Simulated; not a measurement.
Molecular dynamics of SnH$_{4}$Cl (part 1 of 4)

The run: molecular dynamics of SnH$_{4}$Cl, multiplicity 2. Method and program: UHF/def2-SVP.

It belongs to a series of runs on one base structure; here: dynamics from the highest image of the converged band. Figures and captions count atoms from 1; the log counts them from 0 in places.

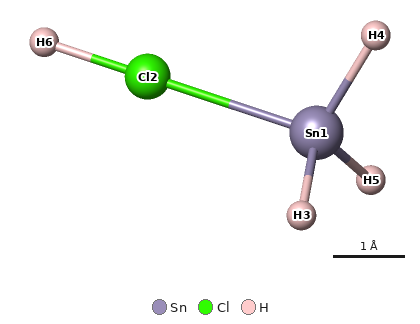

Figure 1. The structure as given in the input (ball-and-stick view, seen at a tilt; atoms are numbered from 1 in the order of the input). Sticks mark near contacts.

**Input file**
```yaml
crystal:
  periodic: [false, false, false]
  atoms:
    - { symbol: Sn, position_ang: [0.003822, 0.0, -0.00979] }
    - { symbol: Cl, position_ang: [-0.006627, 0.0, 2.606339] }
    - { symbol: H, position_ang: [1.634519, 0.0, -0.51097] }
    - { symbol: H, position_ang: [-0.807985, 1.410599, -0.521021] }
    - { symbol: H, position_ang: [-0.807985, -1.410598, -0.521021] }
    - { symbol: H, position_ang: [-0.013945, 0.0, 4.208262] }
magnetization:
  spin_polarized: true
  initial_magnetization: 1
basis:
  gaussian: { orbitals: def2-SVP }
hamiltonian:
  xc: hf
md:
  timestep: 0.5
  n_steps: 200
  ensemble: nve
  temperature: 300.0
  initial_velocities: maxwell_boltzmann
  seed: 8948
```

Hardware: 1 thread of Arm Neoverse V2, 24 GiB of memory available, shared host.

Launched with:
```bash
dft run input.yaml --threads 1 --pin off --max-ram 2048MiB --backend cpu --events-out ev --progress --plain --runs-dir out
```

**What the program printed**
```
Engine: dft, aarch64-unknown-linux-gnu
Functional definition: HF
  exchange = exact_x
  correlation = 0
765 factors; integrals over basis functions are off by at most 3.8e-4 eV
mean field evaluation 1: about -18364.4958 eV, gradient 8.3e0 eV
mean field evaluation 2: about -18364.5740 eV, gradient 8.3e0 eV
mean field evaluation 4: about -18365.5360 eV, gradient 1.9e0 eV
mean field evaluation 8: about -18365.6418 eV, gradient 1.6e-1 eV
mean field -18365.64311772 eV, -674.9249358961 hartree, gradient 1.7e-5 eV, S^2 0.822081; 0 other end points of the search recorded, 0 dependent functions left out
the calculation of the forces begins
reference -18365.64311772 eV, -674.9249358961 hartree; 22, 21 occupied and 42, 43 virtual orbitals, 765 factors
md step     0: t =     0.00 fs  T =   300.0 K  F+E_penalty+E_count = -18365.64311772 eV  E_kin = 0.155112 eV  conserved = -18365.48800572 eV  (47 SCF iters)
these checks for a lower state are left out or cut short: starts, cluster_reference, orbital_swaps, neighbouring_geometries, increment
765 factors; integrals over basis functions are off by at most 3.9e-4 eV
mean field evaluation 16: about -18365.5532 eV, gradient 6.6e-1 eV
mean field -18365.64171366 eV, -674.9248842980 hartree, gradient 5.5e-5 eV, S^2 0.822142; 0 other end points of the search recorded, 0 dependent functions left out
the calculation of the forces begins
reference -18365.64171366 eV, -674.9248842980 hartree; 22, 21 occupied and 42, 43 virtual orbitals, 765 factors
md step     1: t =     0.50 fs  T =   297.3 K  F+E_penalty+E_count = -18365.64171366 eV  E_kin = 0.153727 eV  conserved = -18365.48798617 eV  (41 SCF iters)
[... from here on the SCF iterations and repeated set-up lines of each step are left out, up to the last step ...]
md step     2: t =     1.00 fs  T =   289.9 K  F+E_penalty+E_count = -18365.63781233 eV  E_kin = 0.149869 eV  conserved = -18365.48794345 eV  (41 SCF iters)
md step     3: t =     1.50 fs  T =   278.9 K  F+E_penalty+E_count = -18365.63206753 eV  E_kin = 0.144184 eV  conserved = -18365.48788343 eV  (41 SCF iters)
md step     4: t =     2.00 fs  T =   266.1 K  F+E_penalty+E_count = -18365.62541372 eV  E_kin = 0.137601 eV  conserved = -18365.48781234 eV  (42 SCF iters)
md step     5: t =     2.50 fs  T =   253.8 K  F+E_penalty+E_count = -18365.61896721 eV  E_kin = 0.131231 eV  conserved = -18365.48773599 eV  (41 SCF iters)
md step     6: t =     3.00 fs  T =   244.2 K  F+E_penalty+E_count = -18365.61393489 eV  E_kin = 0.126276 eV  conserved = -18365.48765880 eV  (41 SCF iters)
md step     7: t =     3.50 fs  T =   239.7 K  F+E_penalty+E_count = -18365.61154259 eV  E_kin = 0.123959 eV  conserved = -18365.48758362 eV  (42 SCF iters)
md step     8: t =     4.00 fs  T =   242.7 K  F+E_penalty+E_count = -18365.61298762 eV  E_kin = 0.125475 eV  conserved = -18365.48751238 eV  (42 SCF iters)
md step     9: t =     4.50 fs  T =   255.2 K  F+E_penalty+E_count = -18365.61941092 eV  E_kin = 0.131964 eV  conserved = -18365.48744682 eV  (42 SCF iters)
md step    10: t =     5.00 fs  T =   279.4 K  F+E_penalty+E_count = -18365.63187435 eV  E_kin = 0.144483 eV  conserved = -18365.48739125 eV  (42 SCF iters)
md step    11: t =     5.50 fs  T =   317.1 K  F+E_penalty+E_count = -18365.65130589 eV  E_kin = 0.163949 eV  conserved = -18365.48735726 eV  (41 SCF iters)
md step    12: t =     6.00 fs  T =   369.4 K  F+E_penalty+E_count = -18365.67834675 eV  E_kin = 0.190977 eV  conserved = -18365.48736979 eV  (42 SCF iters)
md step    13: t =     6.50 fs  T =   436.2 K  F+E_penalty+E_count = -18365.71300819 eV  E_kin = 0.225534 eV  conserved = -18365.48747449 eV  (28 SCF iters)
md step    14: t =     7.00 fs  T =   515.1 K  F+E_penalty+E_count = -18365.75405228 eV  E_kin = 0.266318 eV  conserved = -18365.48773440 eV  (28 SCF iters)
md step    15: t =     7.50 fs  T =   599.4 K  F+E_penalty+E_count = -18365.79813539 eV  E_kin = 0.309928 eV  conserved = -18365.48820785 eV  (26 SCF iters)
md step    16: t =     8.00 fs  T =   677.2 K  F+E_penalty+E_count = -18365.83903321 eV  E_kin = 0.350129 eV  conserved = -18365.48890432 eV  (27 SCF iters)
md step    17: t =     8.50 fs  T =   730.9 K  F+E_penalty+E_count = -18365.86762566 eV  E_kin = 0.377904 eV  conserved = -18365.48972174 eV  (28 SCF iters)
md step    18: t =     9.00 fs  T =   741.1 K  F+E_penalty+E_count = -18365.87356505 eV  E_kin = 0.383170 eV  conserved = -18365.49039506 eV  (28 SCF iters)
md step    19: t =     9.50 fs  T =   694.0 K  F+E_penalty+E_count = -18365.84935088 eV  E_kin = 0.358841 eV  conserved = -18365.49050991 eV  (27 SCF iters)
md step    20: t =    10.00 fs  T =   593.2 K  F+E_penalty+E_count = -18365.79638828 eV  E_kin = 0.306697 eV  conserved = -18365.48969167 eV  (28 SCF iters)
md step    21: t =    10.50 fs  T =   468.0 K  F+E_penalty+E_count = -18365.72999316 eV  E_kin = 0.241994 eV  conserved = -18365.48799949 eV  (28 SCF iters)
md step    22: t =    11.00 fs  T =   370.2 K  F+E_penalty+E_count = -18365.67763239 eV  E_kin = 0.191404 eV  conserved = -18365.48622885 eV  (27 SCF iters)
md step    23: t =    11.50 fs  T =   350.3 K  F+E_penalty+E_count = -18365.66667169 eV  E_kin = 0.181132 eV  conserved = -18365.48553989 eV  (28 SCF iters)
md step    24: t =    12.00 fs  T =   427.6 K  F+E_penalty+E_count = -18365.70754887 eV  E_kin = 0.221105 eV  conserved = -18365.48644377 eV  (28 SCF iters)
md step    25: t =    12.50 fs  T =   576.8 K  F+E_penalty+E_count = -18365.78652933 eV  E_kin = 0.298247 eV  conserved = -18365.48828216 eV  (27 SCF iters)
md step    26: t =    13.00 fs  T =   745.0 K  F+E_penalty+E_count = -18365.87508783 eV  E_kin = 0.385185 eV  conserved = -18365.48990288 eV  (27 SCF iters)
md step    27: t =    13.50 fs  T =   882.2 K  F+E_penalty+E_count = -18365.94676424 eV  E_kin = 0.456139 eV  conserved = -18365.49062534 eV  (34 SCF iters)
md step    28: t =    14.00 fs  T =   962.0 K  F+E_penalty+E_count = -18365.98787730 eV  E_kin = 0.497398 eV  conserved = -18365.49047970 eV  (27 SCF iters)
md step    29: t =    14.50 fs  T =   982.8 K  F+E_penalty+E_count = -18365.99798332 eV  E_kin = 0.508131 eV  conserved = -18365.48985247 eV  (27 SCF iters)
md step    30: t =    15.00 fs  T =   958.4 K  F+E_penalty+E_count = -18365.98462402 eV  E_kin = 0.495506 eV  conserved = -18365.48911775 eV  (28 SCF iters)
md step    31: t =    15.50 fs  T =   907.6 K  F+E_penalty+E_count = -18365.95776817 eV  E_kin = 0.469279 eV  conserved = -18365.48848962 eV  (28 SCF iters)
md step    32: t =    16.00 fs  T =   847.8 K  F+E_penalty+E_count = -18365.92640118 eV  E_kin = 0.438368 eV  conserved = -18365.48803299 eV  (30 SCF iters)
md step    33: t =    16.50 fs  T =   792.2 K  F+E_penalty+E_count = -18365.89731702 eV  E_kin = 0.409593 eV  conserved = -18365.48772445 eV  (30 SCF iters)
md step    34: t =    17.00 fs  T =   750.0 K  F+E_penalty+E_count = -18365.87527918 eV  E_kin = 0.387769 eV  conserved = -18365.48751016 eV  (30 SCF iters)
md step    35: t =    17.50 fs  T =   727.9 K  F+E_penalty+E_count = -18365.86370172 eV  E_kin = 0.376359 eV  conserved = -18365.48734302 eV  (31 SCF iters)
md step    36: t =    18.00 fs  T =   731.2 K  F+E_penalty+E_count = -18365.86527554 eV  E_kin = 0.378072 eV  conserved = -18365.48720316 eV  (30 SCF iters)
md step    37: t =    18.50 fs  T =   764.2 K  F+E_penalty+E_count = -18365.88222494 eV  E_kin = 0.395117 eV  conserved = -18365.48710755 eV  (30 SCF iters)
md step    38: t =    19.00 fs  T =   829.6 K  F+E_penalty+E_count = -18365.91604548 eV  E_kin = 0.428933 eV  conserved = -18365.48711283 eV  (30 SCF iters)
md step    39: t =    19.50 fs  T =   927.1 K  F+E_penalty+E_count = -18365.96667955 eV  E_kin = 0.479370 eV  conserved = -18365.48730945 eV  (29 SCF iters)
md step    40: t =    20.00 fs  T =  1051.0 K  F+E_penalty+E_count = -18366.03122999 eV  E_kin = 0.543433 eV  conserved = -18365.48779746 eV  (28 SCF iters)
md step    41: t =    20.50 fs  T =  1187.4 K  F+E_penalty+E_count = -18366.10257753 eV  E_kin = 0.613936 eV  conserved = -18365.48864141 eV  (28 SCF iters)
md step    42: t =    21.00 fs  T =  1312.9 K  F+E_penalty+E_count = -18366.16861550 eV  E_kin = 0.678817 eV  conserved = -18365.48979857 eV  (26 SCF iters)
md step    43: t =    21.50 fs  T =  1396.8 K  F+E_penalty+E_count = -18366.21321948 eV  E_kin = 0.722198 eV  conserved = -18365.49102122 eV  (28 SCF iters)
md step    44: t =    22.00 fs  T =  1409.2 K  F+E_penalty+E_count = -18366.22039319 eV  E_kin = 0.728620 eV  conserved = -18365.49177278 eV  (28 SCF iters)
md step    45: t =    22.50 fs  T =  1336.8 K  F+E_penalty+E_count = -18366.18253572 eV  E_kin = 0.691205 eV  conserved = -18365.49133081 eV  (29 SCF iters)
md step    46: t =    23.00 fs  T =  1201.8 K  F+E_penalty+E_count = -18366.11070953 eV  E_kin = 0.621390 eV  conserved = -18365.48931955 eV  (28 SCF iters)
md step    47: t =    23.50 fs  T =  1068.0 K  F+E_penalty+E_count = -18366.03871397 eV  E_kin = 0.552196 eV  conserved = -18365.48651753 eV  (28 SCF iters)
md step    48: t =    24.00 fs  T =  1015.9 K  F+E_penalty+E_count = -18366.01011768 eV  E_kin = 0.525269 eV  conserved = -18365.48484905 eV  (28 SCF iters)
md step    49: t =    24.50 fs  T =  1091.4 K  F+E_penalty+E_count = -18366.05004104 eV  E_kin = 0.564318 eV  conserved = -18365.48572323 eV  (28 SCF iters)
md step    50: t =    25.00 fs  T =  1270.4 K  F+E_penalty+E_count = -18366.14530370 eV  E_kin = 0.656861 eV  conserved = -18365.48844291 eV  (27 SCF iters)
md step    51: t =    25.50 fs  T =  1476.2 K  F+E_penalty+E_count = -18366.25424167 eV  E_kin = 0.763231 eV  conserved = -18365.49101088 eV  (33 SCF iters)
md step    52: t =    26.00 fs  T =  1631.1 K  F+E_penalty+E_count = -18366.33547670 eV  E_kin = 0.843365 eV  conserved = -18365.49211192 eV  (28 SCF iters)
md step    53: t =    26.50 fs  T =  1695.4 K  F+E_penalty+E_count = -18366.36833786 eV  E_kin = 0.876579 eV  conserved = -18365.49175845 eV  (28 SCF iters)
md step    54: t =    27.00 fs  T =  1670.6 K  F+E_penalty+E_count = -18366.35439697 eV  E_kin = 0.863774 eV  conserved = -18365.49062296 eV  (27 SCF iters)
md step    55: t =    27.50 fs  T =  1584.1 K  F+E_penalty+E_count = -18366.30836958 eV  E_kin = 0.819036 eV  conserved = -18365.48933377 eV  (27 SCF iters)
md step    56: t =    28.00 fs  T =  1470.7 K  F+E_penalty+E_count = -18366.24866146 eV  E_kin = 0.760427 eV  conserved = -18365.48823480 eV  (29 SCF iters)
md step    57: t =    28.50 fs  T =  1362.2 K  F+E_penalty+E_count = -18366.19172905 eV  E_kin = 0.704295 eV  conserved = -18365.48743414 eV  (29 SCF iters)
md step    58: t =    29.00 fs  T =  1282.4 K  F+E_penalty+E_count = -18366.14996508 eV  E_kin = 0.663047 eV  conserved = -18365.48691854 eV  (29 SCF iters)
md step    59: t =    29.50 fs  T =  1247.3 K  F+E_penalty+E_count = -18366.13154749 eV  E_kin = 0.644906 eV  conserved = -18365.48664157 eV  (31 SCF iters)
md step    60: t =    30.00 fs  T =  1265.6 K  F+E_penalty+E_count = -18366.14092656 eV  E_kin = 0.654351 eV  conserved = -18365.48657549 eV  (30 SCF iters)
md step    61: t =    30.50 fs  T =  1339.2 K  F+E_penalty+E_count = -18366.17914446 eV  E_kin = 0.692411 eV  conserved = -18365.48673352 eV  (30 SCF iters)
md step    62: t =    31.00 fs  T =  1463.1 K  F+E_penalty+E_count = -18366.24363493 eV  E_kin = 0.756467 eV  conserved = -18365.48716750 eV  (29 SCF iters)
md step    63: t =    31.50 fs  T =  1623.8 K  F+E_penalty+E_count = -18366.32753196 eV  E_kin = 0.839589 eV  conserved = -18365.48794346 eV  (29 SCF iters)
md step    64: t =    32.00 fs  T =  1798.3 K  F+E_penalty+E_count = -18366.41886821 eV  E_kin = 0.929776 eV  conserved = -18365.48909221 eV  (27 SCF iters)
md step    65: t =    32.50 fs  T =  1953.3 K  F+E_penalty+E_count = -18366.50045162 eV  E_kin = 1.009930 eV  conserved = -18365.49052174 eV  (27 SCF iters)
md step    66: t =    33.00 fs  T =  2049.9 K  F+E_penalty+E_count = -18366.55177332 eV  E_kin = 1.059886 eV  conserved = -18365.49188746 eV  (27 SCF iters)
md step    67: t =    33.50 fs  T =  2054.5 K  F+E_penalty+E_count = -18366.55477085 eV  E_kin = 1.062269 eV  conserved = -18365.49250150 eV  (26 SCF iters)
md step    68: t =    34.00 fs  T =  1958.8 K  F+E_penalty+E_count = -18366.50432380 eV  E_kin = 1.012787 eV  conserved = -18365.49153641 eV  (25 SCF iters)
md step    69: t =    34.50 fs  T =  1800.4 K  F+E_penalty+E_count = -18366.41968001 eV  E_kin = 0.930876 eV  conserved = -18365.48880424 eV  (26 SCF iters)
md step    70: t =    35.00 fs  T =  1662.5 K  F+E_penalty+E_count = -18366.34522207 eV  E_kin = 0.859556 eV  conserved = -18365.48566656 eV  (27 SCF iters)
md step    71: t =    35.50 fs  T =  1633.3 K  F+E_penalty+E_count = -18366.32898953 eV  E_kin = 0.844491 eV  conserved = -18365.48449878 eV  (27 SCF iters)
md step    72: t =    36.00 fs  T =  1744.8 K  F+E_penalty+E_count = -18366.38846176 eV  E_kin = 0.902147 eV  conserved = -18365.48631433 eV  (28 SCF iters)
md step    73: t =    36.50 fs  T =  1947.3 K  F+E_penalty+E_count = -18366.49639776 eV  E_kin = 1.006848 eV  conserved = -18365.48954985 eV  (26 SCF iters)
md step    74: t =    37.00 fs  T =  2148.6 K  F+E_penalty+E_count = -18366.60279589 eV  E_kin = 1.110892 eV  conserved = -18365.49190371 eV  (26 SCF iters)
md step    75: t =    37.50 fs  T =  2274.7 K  F+E_penalty+E_count = -18366.66852418 eV  E_kin = 1.176095 eV  conserved = -18365.49242879 eV  (33 SCF iters)
md step    76: t =    38.00 fs  T =  2300.6 K  F+E_penalty+E_count = -18366.68107940 eV  E_kin = 1.189512 eV  conserved = -18365.49156746 eV  (27 SCF iters)
md step    77: t =    38.50 fs  T =  2243.0 K  F+E_penalty+E_count = -18366.64986112 eV  E_kin = 1.159704 eV  conserved = -18365.49015735 eV  (27 SCF iters)
md step    78: t =    39.00 fs  T =  2138.0 K  F+E_penalty+E_count = -18366.59424189 eV  E_kin = 1.105445 eV  conserved = -18365.48879685 eV  (28 SCF iters)
md step    79: t =    39.50 fs  T =  2024.0 K  F+E_penalty+E_count = -18366.53421671 eV  E_kin = 1.046468 eV  conserved = -18365.48774853 eV  (28 SCF iters)
md step    80: t =    40.00 fs  T =  1931.7 K  F+E_penalty+E_count = -18366.48582012 eV  E_kin = 0.998759 eV  conserved = -18365.48706119 eV  (29 SCF iters)
md step    81: t =    40.50 fs  T =  1882.2 K  F+E_penalty+E_count = -18366.45986751 eV  E_kin = 0.973169 eV  conserved = -18365.48669898 eV  (29 SCF iters)
md step    82: t =    41.00 fs  T =  1886.8 K  F+E_penalty+E_count = -18366.46217104 eV  E_kin = 0.975552 eV  conserved = -18365.48661951 eV  (30 SCF iters)
md step    83: t =    41.50 fs  T =  1948.0 K  F+E_penalty+E_count = -18366.49401638 eV  E_kin = 1.007206 eV  conserved = -18365.48681039 eV  (30 SCF iters)
md step    84: t =    42.00 fs  T =  2059.8 K  F+E_penalty+E_count = -18366.55231367 eV  E_kin = 1.065017 eV  conserved = -18365.48729705 eV  (29 SCF iters)
md step    85: t =    42.50 fs  T =  2207.1 K  F+E_penalty+E_count = -18366.62929243 eV  E_kin = 1.141166 eV  conserved = -18365.48812656 eV  (29 SCF iters)
md step    86: t =    43.00 fs  T =  2364.8 K  F+E_penalty+E_count = -18366.71199981 eV  E_kin = 1.222678 eV  conserved = -18365.48932163 eV  (28 SCF iters)
md step    87: t =    43.50 fs  T =  2498.0 K  F+E_penalty+E_count = -18366.78234982 eV  E_kin = 1.291564 eV  conserved = -18365.49078570 eV  (26 SCF iters)
md step    88: t =    44.00 fs  T =  2566.6 K  F+E_penalty+E_count = -18366.81917407 eV  E_kin = 1.327016 eV  conserved = -18365.49215778 eV  (28 SCF iters)
md step    89: t =    44.50 fs  T =  2536.7 K  F+E_penalty+E_count = -18366.80430289 eV  E_kin = 1.311592 eV  conserved = -18365.49271042 eV  (27 SCF iters)
md step    90: t =    45.00 fs  T =  2402.3 K  F+E_penalty+E_count = -18366.73366939 eV  E_kin = 1.242095 eV  conserved = -18365.49157429 eV  (27 SCF iters)
md step    91: t =    45.50 fs  T =  2206.1 K  F+E_penalty+E_count = -18366.62925083 eV  E_kin = 1.140656 eV  conserved = -18365.48859491 eV  (26 SCF iters)
md step    92: t =    46.00 fs  T =  2038.2 K  F+E_penalty+E_count = -18366.53915461 eV  E_kin = 1.053854 eV  conserved = -18365.48530038 eV  (27 SCF iters)
md step    93: t =    46.50 fs  T =  1991.0 K  F+E_penalty+E_count = -18366.51366290 eV  E_kin = 1.029434 eV  conserved = -18365.48422843 eV  (26 SCF iters)
md step    94: t =    47.00 fs  T =  2093.6 K  F+E_penalty+E_count = -18366.56879464 eV  E_kin = 1.082480 eV  conserved = -18365.48631503 eV  (27 SCF iters)
md step    95: t =    47.50 fs  T =  2289.0 K  F+E_penalty+E_count = -18366.67324952 eV  E_kin = 1.183496 eV  conserved = -18365.48975357 eV  (25 SCF iters)
md step    96: t =    48.00 fs  T =  2478.8 K  F+E_penalty+E_count = -18366.77377160 eV  E_kin = 1.281640 eV  conserved = -18365.49213110 eV  (26 SCF iters)
md step    97: t =    48.50 fs  T =  2587.7 K  F+E_penalty+E_count = -18366.83053839 eV  E_kin = 1.337965 eV  conserved = -18365.49257330 eV  (26 SCF iters)
md step    98: t =    49.00 fs  T =  2592.6 K  F+E_penalty+E_count = -18366.83208389 eV  E_kin = 1.340461 eV  conserved = -18365.49162319 eV  (26 SCF iters)
md step    99: t =    49.50 fs  T =  2512.3 K  F+E_penalty+E_count = -18366.78913110 eV  E_kin = 1.298973 eV  conserved = -18365.49015828 eV  (26 SCF iters)
md step   100: t =    50.00 fs  T =  2385.1 K  F+E_penalty+E_count = -18366.72197884 eV  E_kin = 1.233208 eV  conserved = -18365.48877081 eV  (34 SCF iters)
md step   101: t =    50.50 fs  T =  2250.2 K  F+E_penalty+E_count = -18366.65115834 eV  E_kin = 1.163453 eV  conserved = -18365.48770497 eV  (29 SCF iters)
md step   102: t =    51.00 fs  T =  2139.2 K  F+E_penalty+E_count = -18366.59307005 eV  E_kin = 1.106070 eV  conserved = -18365.48700012 eV  (30 SCF iters)
md step   103: t =    51.50 fs  T =  2073.8 K  F+E_penalty+E_count = -18366.55885341 eV  E_kin = 1.072231 eV  conserved = -18365.48662234 eV  (30 SCF iters)
md step   104: t =    52.00 fs  T =  2065.7 K  F+E_penalty+E_count = -18366.55457400 eV  E_kin = 1.068034 eV  conserved = -18365.48653955 eV  (30 SCF iters)
md step   105: t =    52.50 fs  T =  2117.4 K  F+E_penalty+E_count = -18366.58155475 eV  E_kin = 1.094802 eV  conserved = -18365.48675247 eV  (29 SCF iters)
md step   106: t =    53.00 fs  T =  2222.4 K  F+E_penalty+E_count = -18366.63634317 eV  E_kin = 1.149046 eV  conserved = -18365.48729745 eV  (30 SCF iters)
md step   107: t =    53.50 fs  T =  2363.5 K  F+E_penalty+E_count = -18366.71026507 eV  E_kin = 1.222041 eV  conserved = -18365.48822405 eV  (29 SCF iters)
md step   108: t =    54.00 fs  T =  2513.2 K  F+E_penalty+E_count = -18366.78893761 eV  E_kin = 1.299403 eV  conserved = -18365.48953458 eV  (28 SCF iters)
md step   109: t =    54.50 fs  T =  2633.5 K  F+E_penalty+E_count = -18366.85270722 eV  E_kin = 1.361640 eV  conserved = -18365.49106702 eV  (27 SCF iters)
```

Run time: the run behind this (6 atoms in its input) took 3.2 min of wall time on one thread of Arm Neoverse V2. The machine was shared with other jobs. The program was a development build.
